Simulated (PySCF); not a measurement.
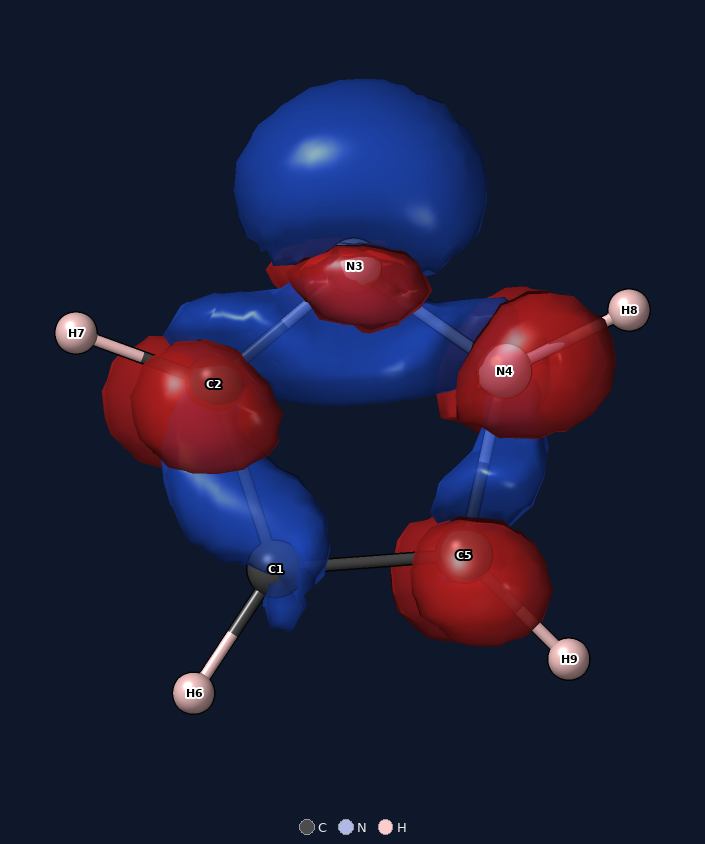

*C3H4N2, SMILES `c1cn[nH]c1`. Unrelaxed difference density of S₁ less the ground state (TDA singlet states), ±0.03 e/Å³; red: gain, blue: loss.*

PySCF calculation, CAM-B3LYP/def2-SVPD, gas phase; geometry: GFN2-xTB. No frequency check shows the geometry to be a minimum.

**How does the charge move on excitation?**

0.64 e is displaced in all, of which about 0.4 e passes between atoms: N3 (0.38 e) loses electrons and C5 (0.10 e) and N4 (0.10 e) gain them. The state: 7.00 eV (177 nm), f = 0.015; the leading pair carries 82 %; hole on N3 (61 %), C2 (10 %) and C1 and C5 (8 % each), electron on N3 (24 %), C5 (18 %) and N4 (17 %) (shares are of the whole state, not of the leading pair alone); their centroids lie 0.9 Å apart; S₂ and S₃ lie within 0.1 eV of it.

Run time: 66 s on 1 thread of AMD EPYC 9R45 96-Core Processor (Zen 5) (shared host), peak memory 0.71 GiB.
